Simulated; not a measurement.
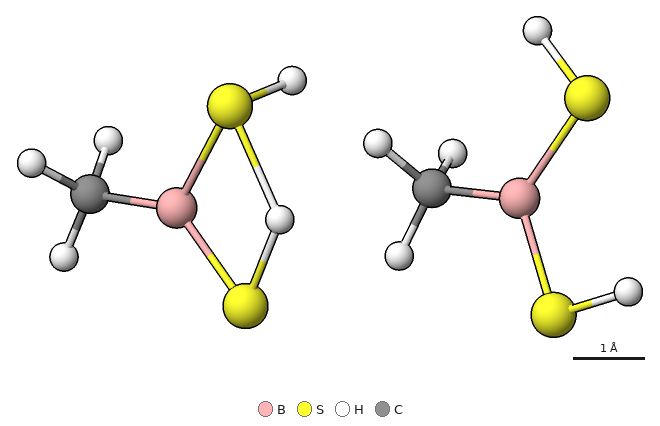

Two geometries of CH5BS2 (started from a transition state, displaced along its imaginary mode), drawn at one scale. One is the start of a relaxation, the other its converged end. The picture is a ball-and-stick view, seen at a tilt.

These are results of RKS PBE0-D4/def2-TZVP, not measurements. Settings: force threshold 0.005 eV/Å; at most 200 steps.

Q: Which of the two is the end point?

A: The right one is the relaxed one. The largest move after the best rigid fit is that of an H atom, 1.39 Å. By element the largest moves are H 1.39 Å, S 0.53 Å, B 0.23 Å, C 0.19 Å. Some distances before and after: H–S 1.761 → 2.890 Å, H–S 1.454 → 1.344 Å, B–S 1.882 → 1.802 Å, B–S 1.772 → 1.798 Å. Among the angles between lasting bonds that change: B–S–H 69.8° → 99.2°, S–B–C 135.0° → 118.4°, S–B–S 103.2° → 118.7°. Among other motions, groups turn about B–S by about 90°. The energy falls by 33.3 kcal/mol in 23 accepted moves (25 points after the start). The largest force component goes from 1.8 to 0.0022 eV/Å. The line search rejected the trial steps at points 10, 12 of the run, counted from 0. The forces were under the threshold at step 17 (counted from 0), but the run went on from there.

The PBE0-D4/def2-TZVP run behind this (9 atoms in its input) took 46 s of wall time on 4 threads of Arm Neoverse V2. Launch command: `dft run in.yaml --threads 4 --pin off --events-out ev --progress --plain --max-ram 9574MiB`. The host was shared with other jobs. The program was a development build.
